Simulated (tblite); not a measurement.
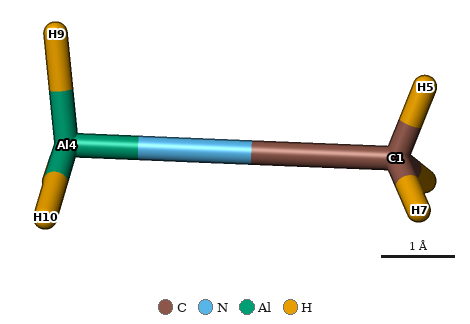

*The input geometry (stick view, seen at a tilt; atoms are numbered from 1 in the order of the input). Sticks mark near contacts.*

Bond lengths as drawn: Al–H 1.57 Å, Al–N 1.99 Å, C–C 1.42 Å, C–H 1.09 Å and C–N 1.15 Å.

**C2H6AlN: molecular dynamics (part 1 of 2)**

The run: molecular dynamics of C2H6AlN. Method and program: GFN2-xTB Langevin dynamics, gas phase (tblite 0.8.0).

What the program printed
```
t/fs     T/K      E/eV
    0.0   339.0   -307.96601
   25.0   278.3   -307.70922
   50.0   346.2   -307.78992
   75.0   404.7   -307.76598
  100.0   428.1   -307.60849
  125.0   259.9   -307.55559
  150.0   351.9   -307.78645
  175.0   225.0   -307.64145
  200.0   308.4   -307.74201
  225.0   425.9   -307.54661
  250.0   369.9   -307.73153
  275.0   283.8   -307.78931
  300.0   226.5   -307.76452
  325.0   199.8   -307.78335
  350.0   194.6   -307.83409
  375.0   193.9   -307.73851
  400.0   244.9   -307.78302
  425.0   266.2   -307.62856
  450.0   239.7   -307.65336
  475.0   387.8   -307.68448
  500.0   301.0   -307.56202
  525.0   396.4   -307.48961
  550.0   528.4   -307.62732
  575.0   422.6   -307.59823
  600.0   556.5   -307.74135
  625.0   521.7   -307.62173
  650.0   590.4   -307.65387
  675.0   411.6   -307.58994
  700.0   426.1   -307.51477
  725.0   174.4   -307.49868
  750.0   273.9   -307.60274
  775.0   294.7   -307.48037
  800.0   506.0   -307.80831
  825.0   420.9   -307.59750
  850.0   452.1   -307.45889
  875.0   431.4   -307.68558
  900.0   340.0   -307.53516
  925.0   485.8   -307.55016
  950.0   476.5   -307.70781
  975.0   299.8   -307.54201
 1000.0   437.5   -307.80516
```

Trajectory as extended XYZ (Å, eV, eV/Å), 41 frames, from step=0 to step=40
```
10
Properties=species:S:1:pos:R:3:forces:R:3 step=0 time_fs=0.0 energy=-307.96601 temperature=339.0
C     2.1513   -0.0989   -0.0402    0.0097  -0.0007  -0.0002
C     0.7436   -0.0348    0.1576    0.0044   0.0003  -0.0002
N    -0.3895    0.0174    0.3166    0.0006  -0.0014   0.0011
Al   -2.3541    0.1095    0.5897    0.0024  -0.0025   0.0039
H     2.5738    0.9042    0.0211   -0.0038   0.0011  -0.0012
H     2.3625   -0.5219   -1.0225   -0.0040   0.0010   0.0003
H     2.5999   -0.7280    0.7289   -0.0068  -0.0006   0.0009
H    -2.7819   -0.5616   -0.7621   -0.0017  -0.0007  -0.0031
H    -2.4724    1.6684    0.7165   -0.0010   0.0038  -0.0007
H    -2.4243   -0.7495    1.9006    0.0002  -0.0002  -0.0007
10
Properties=species:S:1:pos:R:3:forces:R:3 step=1 time_fs=25.0 energy=-307.70922 temperature=278.3
C     2.1472   -0.2142   -0.0389   -1.2122   2.0005  -2.4358
C     0.7293    0.0006    0.0954   -0.6380  -0.7669   0.5129
N    -0.3922    0.1207    0.3393    0.8135  -0.1569  -0.3024
Al   -2.4230    0.0506    0.5828    0.3528   0.1988  -0.0428
H     2.5442    0.6899    0.3694    0.8079   0.3108   0.8094
H     2.4215   -0.1173   -1.1282   -0.3538  -0.3895   0.7126
H     2.4994   -1.1226    0.3274    0.3790  -1.1823   0.8085
H    -2.5987   -0.8263   -0.7383   -0.0381   0.1278   0.2039
H    -2.3947    1.6352    0.5693   -0.1888  -0.1245  -0.0732
H    -2.8230   -0.6015    1.9677    0.0776  -0.0178  -0.1932
10
Properties=species:S:1:pos:R:3:forces:R:3 step=2 time_fs=50.0 energy=-307.78992 temperature=346.2
C     2.0707   -0.2936   -0.0351   -0.4092  -0.6909  -1.1009
C     0.6969   -0.0332    0.1897   -0.8048   0.1962  -0.1059
N    -0.4309    0.1762    0.2730    0.1918  -0.1210   0.2845
Al   -2.4666    0.0119    0.5867   -0.0018   0.7060  -1.1786
H     2.6940    0.2384    0.6394    0.5082  -0.0206   0.8966
H     2.3320    0.0814   -1.0226   -0.0826   0.1289  -0.3097
H     2.1887   -1.3900   -0.1010    0.2598   0.4498   0.4878
H    -2.7035   -0.9446   -0.6246    0.1195  -0.1502  -0.0743
H    -2.8288    1.5451    0.2748    0.1628  -0.2914   0.2789
H    -2.7135   -0.6171    1.9265    0.0565  -0.2068   0.8214
10
Properties=species:S:1:pos:R:3:forces:R:3 step=3 time_fs=75.0 energy=-307.76598 temperature=404.7
C     1.9068   -0.3330   -0.0739   -0.9511  -2.2497  -0.3326
C     0.5207   -0.0419    0.1191    0.7671   0.4792  -0.5259
N    -0.5732    0.2647    0.2399   -0.4933   0.1976  -0.1272
Al   -2.5351    0.0360    0.5173    0.4006   0.2499   0.2803
H     2.3741   -0.2973    0.8829    0.5454  -0.0010   0.6511
H     2.4355    0.2469   -0.7939    0.0002   0.6924  -0.4125
H     1.9138   -1.4087   -0.4563    0.1759   1.0627   0.4979
H    -2.5809   -1.0671   -0.6018   -0.2411   0.0851  -0.0737
H    -3.3045    1.4179    0.5001    0.0095  -0.2636  -0.2732
H    -2.0737   -0.3639    1.9494   -0.2130  -0.2528   0.3158
10
Properties=species:S:1:pos:R:3:forces:R:3 step=4 time_fs=100.0 energy=-307.60849 temperature=428.1
C     1.7823   -0.4131   -0.1206    0.9485   1.6350   0.8392
C     0.4362    0.0248   -0.0011   -1.9125   0.1959   0.3462
N    -0.6540    0.3986    0.1893    2.2777  -0.4643  -0.4597
Al   -2.5203   -0.0239    0.5281   -0.8033  -0.3955  -0.4100
H     2.1493   -0.6596    0.9350   -0.2428   0.4093  -1.4714
H     2.3553    0.4213   -0.6296   -0.3330  -0.3302   1.0756
H     2.0079   -1.1863   -0.8070   -0.4930  -1.2737  -0.3332
H    -2.5713   -1.0657   -0.6419    0.2860  -0.2725  -0.0071
H    -3.6294    1.0051    0.1215    0.2245   0.3182   0.3915
H    -2.2619   -0.5327    1.9959    0.0480   0.1779   0.0290
10
Properties=species:S:1:pos:R:3:forces:R:3 step=5 time_fs=125.0 energy=-307.55559 temperature=259.9
C     1.7131   -0.4411   -0.2339    0.4713   1.1540   1.8904
C     0.4012    0.1406    0.0209   -2.1264   0.5652  -0.3482
N    -0.6949    0.5653    0.1164    3.4969  -1.3875  -0.1230
Al   -2.5381   -0.1735    0.5212    0.4207   0.7123   0.8049
H     2.0087   -1.1430    0.6216   -0.4131   1.0841  -1.1000
H     2.4997    0.3448   -0.4184   -0.7224  -0.2658   0.9415
H     1.8025   -0.9337   -1.1537   -0.7110  -1.1840  -1.2109
H    -2.1888   -1.3745   -0.3978   -0.2942  -0.2384  -0.2679
H    -3.3951    1.1073    0.2603   -0.1318  -0.2269  -0.3503
H    -2.3810   -0.3873    2.0932    0.0100  -0.2130  -0.2365
10
Properties=species:S:1:pos:R:3:forces:R:3 step=6 time_fs=150.0 energy=-307.78645 temperature=351.9
C     1.6117   -0.3915   -0.2443   -0.7940  -1.0325  -1.3987
C     0.3556    0.1926    0.0100    0.1842   0.1183  -0.0695
N    -0.6936    0.6405    0.1000   -0.5463   0.0955   0.3303
Al   -2.4416   -0.2483    0.5676   -0.5264  -0.3061  -0.9349
H     1.6919   -1.3078    0.3178    0.1209  -0.2896   0.2858
H     2.4555    0.2152   -0.1336    1.0509   1.0772   0.5914
H     1.5879   -0.6482   -1.3245   -0.0139  -0.1211   0.3292
H    -2.4075   -1.6187   -0.3038    0.2518   0.2678   0.2669
H    -3.4547    0.7565   -0.1182    0.1851   0.0482   0.3398
H    -2.2091   -0.4622    2.0810    0.0877   0.1424   0.2597
10
Properties=species:S:1:pos:R:3:forces:R:3 step=7 time_fs=175.0 energy=-307.64145 temperature=225.0
C     1.5550   -0.4005   -0.1789   -0.2521  -0.2283  -1.8282
C     0.2843    0.1884   -0.0153    4.1214  -1.7729  -0.7351
N    -0.7030    0.6710    0.1636   -4.1085   2.2848   0.4709
Al   -2.3119   -0.3499    0.5562   -0.2179  -0.4014  -0.5831
H     1.5510   -1.3458    0.3000    0.0233  -0.9566   0.4383
H     2.3125    0.2084    0.2049    1.1104   0.9847   0.8309
H     1.7951   -0.5276   -1.2584   -0.3422  -0.0596   0.4877
H    -1.8586   -1.7578   -0.2291   -0.3402   0.5102   0.2619
H    -3.4858    0.5654    0.1094   -0.0618  -0.1472  -0.2384
H    -1.9271   -0.2215    2.0080    0.0676  -0.2137   0.8951
10
Properties=species:S:1:pos:R:3:forces:R:3 step=8 time_fs=200.0 energy=-307.74201 temperature=308.4
C     1.5355   -0.4011   -0.1344    1.7164   0.0198   0.4198
C     0.3032    0.2527    0.0086   -0.6082   0.1519   0.2328
N    -0.7244    0.7037    0.2783    0.4931   0.0510  -0.3067
Al   -2.2651   -0.4769    0.5762   -0.1214  -0.9206   0.3353
H     1.4059   -1.4352    0.2276    0.0732   0.4301   0.3080
H     2.3516    0.1753    0.4227   -1.0637  -0.8496  -0.3746
H     1.9290   -0.5307   -1.1401   -0.3714   0.3517  -0.3219
H    -1.8009   -1.7211   -0.3504   -0.0595   0.2660   0.0272
H    -3.5601    0.2547    0.1551    0.0025   0.2077  -0.0186
H    -1.9494   -0.8358    2.1195   -0.0610   0.2920  -0.3014
10
Properties=species:S:1:pos:R:3:forces:R:3 step=9 time_fs=225.0 energy=-307.54661 temperature=425.9
C     1.6327   -0.2647   -0.1690    2.3482   0.0811   0.1183
C     0.3991    0.2934    0.1603   -5.1127   1.9790   1.5695
N    -0.6745    0.7188    0.4815    4.4227  -2.0921  -1.3669
Al   -2.2320   -0.6642    0.5768    0.2647   0.6201  -0.0214
H     1.6591   -1.3290    0.1769    0.1872   0.9558   0.1998
H     2.5441    0.4006    0.1758   -1.6938  -1.3641  -0.1161
H     1.7874   -0.3333   -1.2400   -0.2901   0.1311  -0.4070
H    -1.8283   -1.7039   -0.5278    0.1073  -0.2049   0.0802
H    -3.3355    0.3221    0.0887   -0.1161  -0.0490   0.1526
H    -1.9335   -0.9922    2.1040   -0.1174  -0.0571  -0.2090
10
Properties=species:S:1:pos:R:3:forces:R:3 step=10 time_fs=250.0 energy=-307.73153 temperature=369.9
C     1.7387   -0.0033   -0.2040   -1.7197  -1.1127  -1.7591
C     0.4598    0.3421    0.3250   -1.9277   0.3444   0.3347
N    -0.6283    0.5975    0.6650    1.9239  -0.7480  -0.5936
Al   -2.1729   -0.7993    0.5660   -0.1193   0.2680   0.8311
H     2.0537   -0.9528    0.1746    0.2843  -0.4419   0.6540
H     2.4503    0.7460   -0.1038    1.2076   1.2481   0.3594
H     1.5932   -0.2180   -1.3108    0.0007   0.4479   0.9421
H    -1.5335   -1.7871   -0.4617   -0.0097   0.0015  -0.2790
H    -3.4610    0.0972    0.2253    0.4178  -0.2509  -0.0322
H    -1.9908   -1.3444    2.0910   -0.0579   0.2435  -0.4574
10
Properties=species:S:1:pos:R:3:forces:R:3 step=11 time_fs=275.0 energy=-307.78931 temperature=283.8
C     1.8261    0.2303   -0.1725   -0.5723  -0.5414  -0.6446
C     0.4894    0.3730    0.3409    0.8997  -0.5356  -0.8708
N    -0.5778    0.5132    0.7238   -0.8758  -0.1741   0.2004
Al   -2.1095   -0.9363    0.5571    0.5919  -0.0379  -0.4089
H     2.3601   -0.5100    0.4353   -0.0529   0.2592  -0.1803
H     2.2392    1.2145   -0.0844    0.6925   0.4650   0.0276
H     1.8708   -0.0815   -1.2675   -0.3830   0.2953   1.3869
H    -1.2757   -1.9051   -0.4468   -0.1671   0.1477   0.2815
H    -3.3073   -0.2588   -0.1782   -0.0173   0.1015   0.1954
H    -2.0466   -1.2694    2.0816   -0.1157   0.0204   0.0131
10
Properties=species:S:1:pos:R:3:forces:R:3 step=12 time_fs=300.0 energy=-307.76452 temperature=226.5
C     1.8478    0.2769   -0.1188    1.2015   0.9678  -0.7491
C     0.5215    0.2896    0.3362   -0.7864  -0.2548   0.0465
N    -0.5733    0.3875    0.6776    0.0815  -0.1484  -0.1463
Al   -2.0643   -0.9564    0.5569    0.6077  -0.8605  -0.3906
H     2.5302   -0.2527    0.5736   -0.3671   0.4757  -0.2734
H     2.1051    1.3861   -0.2401    0.1401  -1.3697   0.2228
H     1.9482   -0.1968   -1.1240   -0.2660   0.2612   0.6988
H    -1.5974   -2.2012   -0.4414   -0.0699   0.5739   0.2985
H    -3.1783   -0.0983    0.0243   -0.4809   0.4497  -0.2061
H    -1.8244   -1.2714    2.0337   -0.0606  -0.0949   0.4987
10
Properties=species:S:1:pos:R:3:forces:R:3 step=13 time_fs=325.0 energy=-307.78335 temperature=199.8
C     1.8643    0.2865   -0.0833    1.0961  -0.0020  -0.3768
C     0.5254    0.2752    0.3030   -0.5290   0.3438   0.2744
N    -0.5807    0.2147    0.5965    0.0284   0.2070   0.0507
Al   -2.0698   -1.0112    0.5971   -0.3577  -0.2436   0.1573
H     2.5103   -0.1356    0.6708    0.1499   0.0712   0.5511
H     2.2974    1.2093   -0.4675   -0.3746   0.2783   0.3206
H     1.9027   -0.4041   -0.8943    0.1084  -0.7301  -0.9440
H    -1.8125   -2.1886   -0.4685   -0.0361   0.3482   0.0448
H    -3.1117    0.1427    0.3731   -0.0855  -0.1842  -0.1825
H    -1.7345   -1.4505    2.0611    0.0001  -0.0887   0.1045
10
Properties=species:S:1:pos:R:3:forces:R:3 step=14 time_fs=350.0 energy=-307.83409 temperature=194.6
C     1.8758    0.2650   -0.1500   -0.3357  -0.2760   0.7957
C     0.4855    0.2484    0.2321    1.0395   0.2873  -0.2916
N    -0.6159    0.2422    0.5438   -0.3866  -0.2268   0.1041
Al   -2.1491   -1.1176    0.6956   -0.3382   0.3289  -1.0170
H     2.5149    0.0921    0.7197   -0.1957   0.2129   0.1892
H     2.2230    1.1419   -0.6677   -0.2815   0.5102  -0.0712
H     2.0486   -0.5771   -0.7811   -0.0313  -0.7185  -0.6814
H    -1.7803   -2.0595   -0.5242    0.2023  -0.0368   0.1647
H    -3.4251   -0.2461    0.2450    0.3303  -0.1072   0.4755
H    -1.7659   -1.6227    2.0992   -0.0031   0.0259   0.3320
10
Properties=species:S:1:pos:R:3:forces:R:3 step=15 time_fs=375.0 energy=-307.73851 temperature=193.9
C     1.8407    0.2383   -0.1519    0.2482  -1.0269  -1.1228
C     0.4316    0.1599    0.1264    3.7706  -0.2466  -0.6928
N    -0.6292    0.2109    0.4926   -3.4731  -0.2180   0.7219
Al   -2.2102   -1.1775    0.7308    1.2721  -0.0648   0.6522
H     2.3861    0.3666    0.7697    0.0438   0.2384   0.3231
H     1.9901    1.0879   -0.8296    0.1399  -0.1754   0.1764
H     2.3004   -0.6987   -0.6397   -1.0713   1.1989   0.5569
H    -1.6842   -2.1528   -0.3651   -0.0168  -0.1098  -0.1571
H    -3.5186   -0.4917    0.5214   -0.7176   0.4080  -0.1535
H    -1.6740   -1.4305    2.2300   -0.1958  -0.0038  -0.3044
10
Properties=species:S:1:pos:R:3:forces:R:3 step=16 time_fs=400.0 energy=-307.78302 temperature=244.9
C     1.7904    0.2732   -0.1165    0.6135  -0.9093  -1.8576
C     0.3970    0.1860    0.1475    0.3620  -0.5483   0.1789
N    -0.7243    0.0797    0.3628   -0.1697   0.1155  -0.0682
Al   -2.2531   -1.1571    0.7143    0.0279  -0.0354   0.4325
H     2.3919    0.4229    0.7566    0.0446   0.4770   0.5330
H     1.9086    1.0815   -0.8824    0.2046  -0.5347   0.6801
H     2.2364   -0.7051   -0.5668   -1.1255   1.3843   0.5051
H    -1.7307   -2.2424   -0.3789   -0.2138   0.2851   0.2483
H    -3.6064   -0.3300    0.5073    0.3485  -0.2326  -0.1077
H    -1.8330   -1.3899    2.2808   -0.0921  -0.0016  -0.5445
10
Properties=species:S:1:pos:R:3:forces:R:3 step=17 time_fs=425.0 energy=-307.62856 temperature=266.2
C     1.8584    0.2334   -0.0251   -0.7227  -1.4465   1.0760
C     0.4079    0.1668    0.1083   -1.6218  -0.4965   0.1384
N    -0.7460    0.0402    0.2827    3.2813   0.5384  -0.4496
Al   -2.2163   -1.1579    0.7619   -1.1680   0.7716  -0.6883
H     2.2255    0.3321    1.0164   -0.0085   0.5839  -0.5451
H     2.2365    0.9331   -0.7400   -0.0870   0.6896  -0.0196
H     2.2836   -0.7494   -0.3169   -0.6156   0.2164  -0.1160
H    -1.8255   -2.1624   -0.3777    0.1027  -0.2033   0.1056
H    -3.5146   -0.1052    0.2915    0.7918  -0.6808   0.5106
H    -1.9572   -1.5236    2.2645    0.0478   0.0271  -0.0120
10
Properties=species:S:1:pos:R:3:forces:R:3 step=18 time_fs=450.0 energy=-307.65336 temperature=239.7
C     1.9102    0.1902    0.0319   -0.0855  -0.7073   1.8164
C     0.4957    0.0857    0.1439   -2.4252   0.3895  -0.1805
N    -0.6685    0.0252    0.2300    2.6599  -0.1164  -0.1526
Al   -2.2378   -1.1203    0.7293   -0.6589   1.3404  -0.0319
H     2.2923    0.2027    1.0896   -0.1355   0.3440  -0.8430
H     2.3548    0.9319   -0.5845   -0.2121   1.0717  -0.2110
H     2.2575   -0.7248   -0.3804    0.2857  -1.1714  -0.4114
H    -1.9776   -2.2455   -0.2885    0.0158  -0.1664  -0.3751
H    -3.2498    0.1869    0.6301    0.2885  -0.6815  -0.2375
H    -2.0794   -1.5201    2.1771    0.2674  -0.3026   0.6265
10
Properties=species:S:1:pos:R:3:forces:R:3 step=19 time_fs=475.0 energy=-307.68448 temperature=387.8
C     1.9310    0.2166    0.1001   -0.6070   0.6413  -0.8667
C     0.5337   -0.0107    0.2288    0.1340  -0.0693   0.0077
N    -0.6074   -0.0663    0.1709   -0.5908  -0.1727   0.2303
Al   -2.2906   -1.0958    0.6839    1.8008  -1.4766  -0.4046
H     2.4754    0.2473    1.0319    0.0247  -0.0012   0.0026
H     1.9353    1.1548   -0.4719    0.4349   0.3571   0.5158
H     2.3188   -0.4704   -0.6310    0.3819  -0.7778   0.1043
H    -2.0509   -2.2983   -0.4379   -0.1461   0.4707   0.4506
H    -3.4244   -0.2161    0.4102   -1.0597   0.8823  -0.0144
H    -1.5940   -1.4137    2.0896   -0.3727   0.1462  -0.0256
10
Properties=species:S:1:pos:R:3:forces:R:3 step=20 time_fs=500.0 energy=-307.56202 temperature=301.0
C     1.9562    0.2587    0.2023   -0.0505   0.9943  -3.1079
C     0.5649   -0.0068    0.1545    1.4091  -0.0092  -0.0720
N    -0.5530   -0.2005    0.1881   -1.8706  -0.3192  -0.1543
Al   -2.2629   -1.1434    0.6651   -0.7915   0.1879   0.8146
H     2.2569    0.1498    1.1879    0.9070  -0.1183   1.6172
H     2.0849    1.3044   -0.2055    0.0000  -0.7105   0.7376
H     2.5356   -0.3559   -0.5374   -0.5607   0.1205   0.8725
H    -2.2616   -2.2805   -0.5123    0.2729   0.3906   0.4947
H    -3.6911   -0.3318    0.7931    0.6812  -0.2389  -0.3517
H    -1.6625   -1.1385    2.2505    0.0031  -0.2972  -0.8506
10
Properties=species:S:1:pos:R:3:forces:R:3 step=21 time_fs=525.0 energy=-307.48961 temperature=396.4
C     1.9523    0.2503    0.2895    0.6297  -0.7918  -0.4612
C     0.5612    0.0424    0.0192   -1.0095  -0.6247   0.5566
N    -0.5418   -0.2921    0.1520    1.3169   0.9564  -0.6452
Al   -2.2330   -1.1278    0.7215    0.7131   0.2098   0.0673
H     1.9378    0.1147    1.3625    0.4433  -0.1744   0.4903
H     2.3903    1.2298    0.1029   -0.4169  -0.0037  -0.3601
H     2.6226   -0.5380   -0.1879   -0.9871   0.8853   0.4710
H    -1.8645   -2.2741   -0.2971   -0.4548  -0.1071   0.0016
H    -3.3700    0.0270    0.3720    0.4365  -0.6328   0.3594
H    -1.4976   -1.4289    2.2074   -0.6712   0.2829  -0.4797
```

Time and hardware: the tblite run behind this (10 atoms in its input) took 19 s (wall time) on one thread of AMD EPYC, with a peak memory of 0.18 GiB. The host was shared with other jobs.
